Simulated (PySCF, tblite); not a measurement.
# C2H14OSi5: geometry, infrared bands and NMR shifts

Aim: predict the infrared bands and NMR shifts of C2H14OSi5 (`C[Si@@H]1[Si@H](C)[SiH2][Si@H]1O[SiH3]`).

Computed with tblite 0.8.0 and PySCF 2.14.0, with density-fitted response routines of our own, on a single molecule in the gas phase. Atoms are numbered from 0 throughout.

### 1 Starting geometry

22 atoms, charge 0, multiplicity 1; geometry from: force field or distance geometry start.

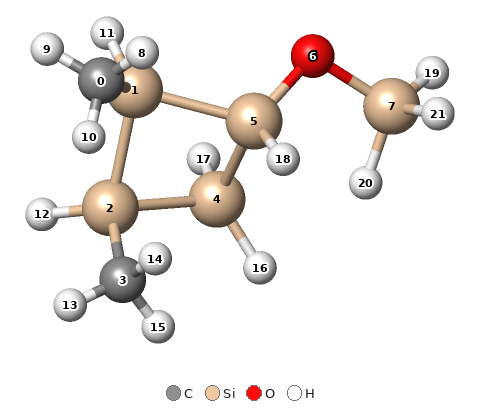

As it starts; carbon grey, silicon light orange, oxygen red, hydrogen white, atoms numbered.

### 2 Geometry optimisation with GFN2-xTB

The job: settings as JSON, then the geometry in Å.

```
{"job": {"kind": "relax", "xc": "GFN2-xTB", "basis": "xTB"}, "charge": 0, "multiplicity": 1}
C     -1.846700     2.350800    -0.113600
Si    -0.709300     1.183900    -1.027000
Si    -1.513400    -0.905300    -0.766100
C     -2.257000    -1.235100     0.904000
Si     0.625900    -1.553500    -0.725600
Si     1.028900     0.472600     0.153600
O      2.581000     0.976500    -0.360000
Si     3.677500    -0.106000     0.433400
H     -1.303600     3.081900     0.501300
H     -2.476100     2.849400    -0.892500
H     -2.538200     1.776800     0.556900
H     -0.441600     1.532700    -2.408100
H     -2.302100    -1.370700    -1.899600
H     -3.347400    -1.357600     0.891000
H     -1.972400    -0.463400     1.668100
H     -1.828600    -2.199100     1.312800
H      0.921000    -2.663800     0.158500
H      1.141100    -1.653500    -2.097700
H      0.787600     0.557300     1.611400
H      4.928600    -0.277900    -0.284300
H      2.951000    -1.387400     0.594400
H      3.883200     0.410900     1.788000
```

The run is started by

```bash
> OMP_NUM_THREADS=1 python probes_run.py task.json out
```

This one command runs all jobs of the session in turn.

Output:

```text
step      E/eV     max force
  0    -655.54718    2.893
  1    -655.93667    1.893
  2    -656.10860    1.124
  3    -656.19934    1.244
  4    -656.42249    0.910
  5    -656.53236    0.975
  6    -656.66688    0.818
  7    -656.73787    0.539
  8    -656.80709    0.491
  9    -656.84912    0.605
 10    -656.88801    0.638
 11    -656.93666    0.533
 12    -656.97665    0.329
 13    -657.00001    0.325
 14    -657.02027    0.379
 15    -657.04392    0.341
 16    -657.06254    0.295
 17    -657.07768    0.307
 18    -657.09190    0.249
 19    -657.10341    0.268
 20    -657.11424    0.295
 21    -657.12496    0.297
 22    -657.13297    0.185
 23    -657.13885    0.159
 24    -657.14485    0.229
 25    -657.15268    0.346
 26    -657.16340    0.396
 27    -657.17571    0.309
 28    -657.18673    0.210
 29    -657.19610    0.212
 30    -657.20696    0.365
 31    -657.21960    0.387
 32    -657.23067    0.255
 33    -657.23951    0.161
 34    -657.24831    0.208
 35    -657.25850    0.239
 36    -657.26867    0.232
 37    -657.27461    0.334
 38    -657.28397    0.200
 39    -657.29150    0.160
 40    -657.30302    0.215
 41    -657.31392    0.262
 42    -657.32620    0.232
 43    -657.33657    0.228
 44    -657.34896    0.203
 45    -657.36465    0.308
 46    -657.38366    0.367
 47    -657.40116    0.269
 48    -657.41376    0.326
 49    -657.40146    0.531
 50    -657.42782    0.255
 51    -657.43295    0.211
 52    -657.44688    0.166
 53    -657.44971    0.162
 54    -657.45674    0.146
 55    -657.46020    0.136
 56    -657.46383    0.123
 57    -657.46643    0.132
 58    -657.46984    0.144
 59    -657.47391    0.152
 60    -657.47892    0.150
 61    -657.48348    0.145
 62    -657.48700    0.136
 63    -657.48998    0.125
 64    -657.49323    0.133
 65    -657.49686    0.180
 66    -657.50016    0.294
 67    -657.50445    0.194
 68    -657.50978    0.137
 69    -657.51336    0.187
 70    -657.51801    0.199
 71    -657.52174    0.199
 72    -657.52468    0.141
 73    -657.52685    0.107
 74    -657.52827    0.128
 75    -657.52964    0.071
 76    -657.53061    0.065
 77    -657.53165    0.102
 78    -657.53333    0.154
 79    -657.53549    0.146
 80    -657.53747    0.089
 81    -657.53891    0.073
 82    -657.54006    0.080
 83    -657.54157    0.111
 84    -657.54359    0.118
 85    -657.54544    0.123
 86    -657.54757    0.099
 87    -657.54956    0.099
 88    -657.55155    0.098
 89    -657.55305    0.095
 90    -657.55512    0.080
 91    -657.55677    0.109
 92    -657.55830    0.115
 93    -657.55968    0.090
 94    -657.56113    0.104
 95    -657.56287    0.109
 96    -657.56517    0.128
 97    -657.56844    0.103
 98    -657.57169    0.123
 99    -657.57325    0.084
100    -657.57441    0.051
101    -657.57521    0.061
102    -657.57620    0.077
103    -657.57760    0.095
104    -657.57928    0.115
105    -657.58101    0.123
106    -657.58239    0.080
107    -657.58349    0.078
108    -657.58431    0.064
109    -657.58522    0.069
110    -657.58628    0.077
111    -657.58741    0.073
112    -657.58837    0.055
113    -657.58914    0.053
114    -657.58998    0.065
115    -657.59110    0.077
116    -657.59243    0.110
117    -657.59367    0.108
118    -657.59465    0.080
119    -657.59543    0.052
120    -657.59618    0.052
121    -657.59700    0.050
122    -657.59782    0.075
123    -657.59875    0.094
124    -657.59982    0.070
125    -657.60151    0.066
126    -657.60224    0.054
127    -657.60320    0.056
128    -657.60395    0.061
129    -657.60497    0.065
130    -657.60616    0.096
131    -657.60738    0.083
132    -657.60844    0.101
133    -657.60929    0.077
134    -657.61028    0.091
135    -657.61137    0.098
136    -657.61249    0.063
137    -657.61301    0.056
138    -657.61376    0.067
139    -657.61471    0.078
140    -657.61620    0.082
141    -657.61777    0.084
142    -657.61917    0.091
143    -657.62011    0.092
144    -657.62120    0.099
145    -657.62214    0.080
146    -657.62353    0.085
147    -657.62435    0.087
148    -657.62619    0.074
149    -657.62774    0.078
150    -657.62917    0.074
151    -657.63030    0.074
152    -657.63144    0.086
153    -657.63262    0.057
154    -657.63365    0.078
155    -657.63433    0.068
156    -657.63505    0.071
157    -657.63586    0.049
158    -657.63641    0.048
159    -657.63684    0.041
160    -657.63711    0.044
161    -657.63732    0.029
162    -657.63749    0.030
163    -657.63773    0.041
164    -657.63792    0.039
165    -657.63815    0.035
166    -657.63832    0.026
167    -657.63850    0.030
168    -657.63872    0.052
169    -657.63903    0.048
170    -657.63932    0.040
171    -657.63952    0.033
172    -657.63964    0.026
173    -657.63979    0.035
174    -657.64010    0.041
175    -657.64066    0.054
176    -657.64131    0.056
177    -657.64191    0.062
178    -657.64239    0.055
179    -657.64281    0.039
180    -657.64314    0.083
181    -657.64348    0.050
182    -657.64380    0.039
183    -657.64405    0.031
184    -657.64422    0.027
185    -657.64440    0.037
186    -657.64461    0.039
187    -657.64489    0.032
188    -657.64519    0.033
189    -657.64548    0.032
190    -657.64572    0.034
191    -657.64596    0.037
192    -657.64628    0.044
193    -657.64668    0.059
194    -657.64720    0.070
195    -657.64781    0.070
196    -657.64853    0.049
197    -657.64884    0.048
198    -657.64936    0.053
199    -657.64988    0.067
200    -657.65038    0.075
201    -657.65109    0.073
202    -657.65175    0.073
203    -657.65228    0.075
204    -657.65269    0.042
205    -657.65314    0.040
206    -657.65346    0.034
207    -657.65365    0.072
208    -657.65407    0.048
209    -657.65467    0.047
210    -657.65520    0.057
211    -657.65566    0.059
212    -657.65624    0.059
213    -657.65705    0.058
214    -657.65792    0.057
215    -657.65698    0.229
216    -657.65901    0.063
217    -657.65941    0.056
218    -657.66072    0.089
219    -657.66117    0.066
220    -657.66212    0.046
221    -657.66267    0.049
222    -657.66304    0.048
223    -657.66334    0.043
224    -657.66374    0.037
225    -657.66410    0.033
226    -657.66436    0.033
227    -657.66462    0.042
228    -657.66489    0.046
229    -657.66521    0.043
230    -657.66559    0.038
231    -657.66587    0.049
232    -657.66620    0.057
233    -657.66650    0.053
234    -657.66676    0.045
235    -657.66691    0.029
236    -657.66704    0.024
237    -657.66713    0.021
238    -657.66721    0.020
239    -657.66727    0.016
240    -657.66732    0.013
241    -657.66736    0.013
242    -657.66739    0.013
243    -657.66742    0.015
244    -657.66745    0.014
245    -657.66748    0.014
246    -657.66752    0.018
247    -657.66756    0.022
248    -657.66760    0.024
249    -657.66766    0.025
250    -657.66772    0.023
251    -657.66780    0.021
252    -657.66786    0.020
253    -657.66791    0.023
254    -657.66796    0.025
255    -657.66802    0.025
256    -657.66808    0.031
257    -657.66813    0.028
258    -657.66818    0.021
259    -657.66822    0.017
260    -657.66827    0.020
261    -657.66831    0.016
262    -657.66835    0.013
263    -657.66839    0.016
264    -657.66844    0.018
265    -657.66850    0.022
266    -657.66857    0.020
267    -657.66863    0.015
268    -657.66868    0.013
269    -657.66871    0.013
270    -657.66875    0.012
271    -657.66878    0.013
272    -657.66881    0.012
273    -657.66883    0.013
274    -657.66886    0.014
275    -657.66889    0.014
276    -657.66892    0.011
277    -657.66894    0.011
278    -657.66896    0.009
```

Wall time 17 s (1 thread of Intel Xeon at 2.50GHz, shared host).

Step by step: (not every step is listed)

| step | energy from step 0 (eV) | largest force (eV/Å) |
| --- | --- | --- |
| 0 | 0.0000 | 2.8927 |
| 1 | -0.3895 | 1.8929 |
| 2 | -0.5614 | 1.1238 |
| 3 | -0.6522 | 1.2436 |
| 4 | -0.8753 | 0.9097 |
| 5 | -0.9852 | 0.9750 |
| 6 | -1.1197 | 0.8183 |
| 7 | -1.1907 | 0.5385 |
| 8 | -1.2599 | 0.4910 |
| 34 | -1.7011 | 0.2078 |
| 60 | -1.9317 | 0.1500 |
| 86 | -2.0004 | 0.0987 |
| 112 | -2.0412 | 0.0546 |
| 138 | -2.0666 | 0.0672 |
| 164 | -2.0907 | 0.0393 |
| 190 | -2.0985 | 0.0342 |
| 216 | -2.1118 | 0.0628 |
| 242 | -2.1202 | 0.0128 |
| 268 | -2.1215 | 0.0133 |
| 273 | -2.1216 | 0.0131 |
| 274 | -2.1217 | 0.0139 |
| 275 | -2.1217 | 0.0144 |
| 276 | -2.1217 | 0.0112 |
| 277 | -2.1218 | 0.0109 |
| 278 | -2.1218 | 0.0085 |

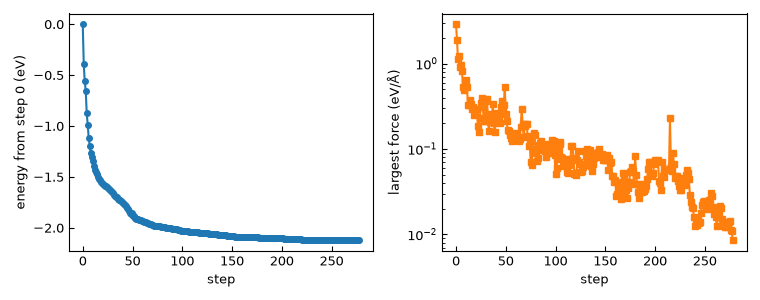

Energy and force, step by step.

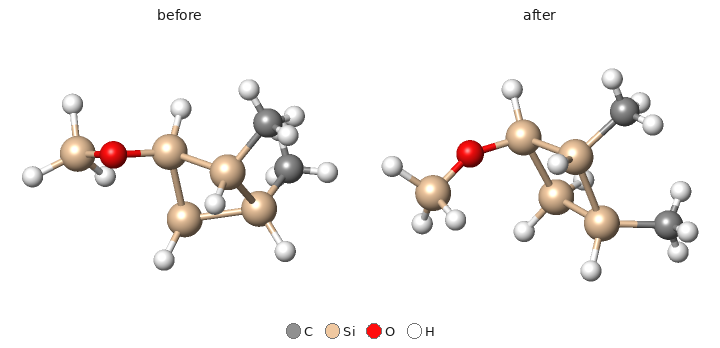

Before and after, at one scale.

Distances of close pairs at the start and the end, largest changes first:

| bond | before (Å) | after (Å) | change (Å) |
| --- | --- | --- | --- |
| Si1–Si5 | 2.218 | 2.362 | +0.144 |
| Si2–Si4 | 2.236 | 2.376 | +0.141 |
| Si1–Si2 | 2.254 | 2.390 | +0.137 |
| O6–Si7 | 1.733 | 1.607 | -0.126 |
| Si4–Si5 | 2.245 | 2.356 | +0.111 |
| Si5–O6 | 1.711 | 1.647 | -0.064 |
| Si2–C3 | 1.858 | 1.912 | +0.054 |
| C3–H15 | 1.131 | 1.086 | -0.045 |

The next job starts from the end point, and lists it.

### 3 Harmonic vibrations with GFN2-xTB

The job: settings as JSON, then the geometry in Å.

```
{"job": {"kind": "ir", "xc": "GFN2-xTB", "basis": "xTB"}, "charge": 0, "multiplicity": 1}
C     -1.711512     2.159446     0.827249
Si    -0.335248     1.286950    -0.170617
Si    -1.049019    -0.871308    -0.909487
C     -2.914318    -1.212454    -0.667334
Si     0.373622    -1.881478     0.703604
Si     1.253825     0.240108     1.229342
O      2.730286     0.377370     0.512469
Si     3.719677     0.166972    -0.736718
H     -1.365021     3.076958     1.293865
H     -2.556708     2.414581     0.195617
H     -2.081159     1.512298     1.617907
H      0.075826     2.296476    -1.172001
H     -0.803655    -1.231389    -2.323428
H     -3.523325    -0.607836    -1.333395
H     -3.216523    -0.981889     0.350060
H     -3.162293    -2.253695    -0.851976
H     -0.320621    -2.555949     1.815981
H      1.297089    -2.927692     0.235378
H      1.636013     0.678165     2.581891
H      2.997959     0.559767    -1.949518
H      4.078145    -1.249931    -0.791130
H      4.866548     1.023915    -0.458610
```

Output:

```text
mode    cm-1     km/mol
  1      -3.7      0.03
  2      26.8      0.04
  3      43.0      0.11
  4      59.4      0.51
  5      87.1      1.12
  6     108.9      3.79
  7     116.8      1.86
  8     122.1      0.94
  9     133.4      0.19
 10     146.4      0.42
 11     161.3      3.64
 12     198.7      4.74
 13     239.7      2.01
 14     320.8     12.15
 15     332.8      3.40
 16     354.1      5.62
 17     365.5      2.77
 18     385.9      3.07
 19     395.5      0.09
 20     451.3      0.17
 21     515.2     52.91
 22     536.3    267.12
 23     564.4     22.06
 24     581.6    412.02
 25     603.1     36.86
 26     606.0    108.53
 27     611.1     22.59
 28     619.4     67.33
 29     702.9    258.60
 30     720.8     41.31
 31     732.4     78.17
 32     769.5     94.97
 33     790.4    206.12
 34     792.9    161.76
 35     802.9     79.15
 36     821.0     82.56
 37     823.4    329.95
 38     827.9    283.98
 39     844.0    103.12
 40    1063.9    600.94
 41    1369.4      2.39
 42    1374.9      5.80
 43    1493.8      0.53
 44    1495.5      0.04
 45    1502.2      0.83
 46    1504.7      0.31
 47    2079.8    214.45
 48    2085.6    305.79
 49    2118.5    250.76
 50    2133.7    613.39
 51    2156.9    219.82
 52    2229.7    342.32
 53    2257.5    245.61
 54    2293.8    278.13
 55    3027.2     48.24
 56    3030.0     10.51
 57    3031.6     29.85
 58    3032.7     14.47
 59    3037.3     19.40
 60    3040.5      9.11
```

Wall time 8.7 s (1 thread of Intel Xeon at 2.50GHz, shared host).

The strongest bands and the atoms that carry them (share of the mass-weighted mode):

| cm⁻¹ | km/mol | atoms |
| --- | --- | --- |
| 582 | 412.0 | H16 25 %, H17 25 %, H12 18 % |
| 823 | 329.9 | H17 23 %, H16 22 %, H10 16 % |
| 828 | 284.0 | H19 25 %, H20 24 %, H21 19 %, Si7 11 % |
| 1064 | 600.9 | O6 77 %, Si7 14 % |
| 2086 | 305.8 | H12 72 %, H11 22 % |
| 2134 | 613.4 | H16 82 % |
| 2230 | 342.3 | H19 85 %, H20 11 % |
| 2294 | 278.1 | H21 94 % |

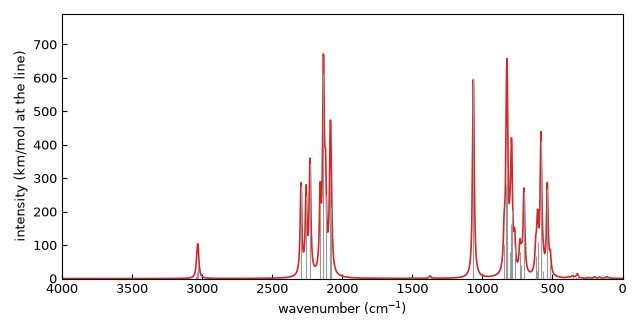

The infrared spectrum from these modes, unscaled. Lines are broadened to a width of 14 cm⁻¹ (Lorentzian).

[end of part 1 of 2]
